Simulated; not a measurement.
# How the atoms sit in CdHgTe₂

CdHgTe₂ (space group P4̄m2, No. 115), a = 4.599 Å and c = 6.492 Å. The picture shows the structure after relaxing cell and atoms with PBEsol.

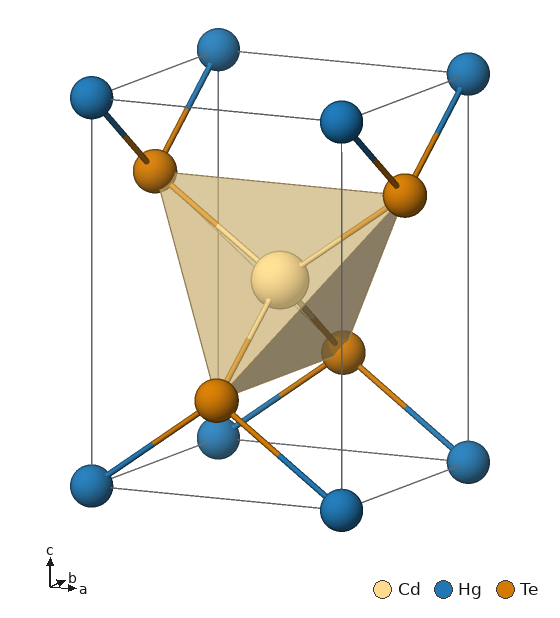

The Cd atoms sit inside the shaded polyhedra. The frame is the conventional cell.

Each Cd has four Te neighbours, 2.81 Å away, at the corners of a regular tetrahedron. Each Hg has four Te neighbours, 2.82 Å away, at the corners of a regular tetrahedron. The CdTe₄ tetrahedra share corners with one another. The HgTe₄ tetrahedra share corners with one another. Each Te is bound to two Cd and two Hg. Taken together, the bonds run through the whole crystal in three dimensions.

The conventional cell holds 1 formula unit in 137.3 Å³, which makes a density of 6.87 g/cm³. The structure was constructed for the calculation and doesn't come from an experiment.

Run time: 25 s on 4 threads of Arm Neoverse V2, shared host (cell relaxation, PBEsol, CdHgTe2, 8 atoms, k-mesh 6×6×6, cutoff 420 eV).
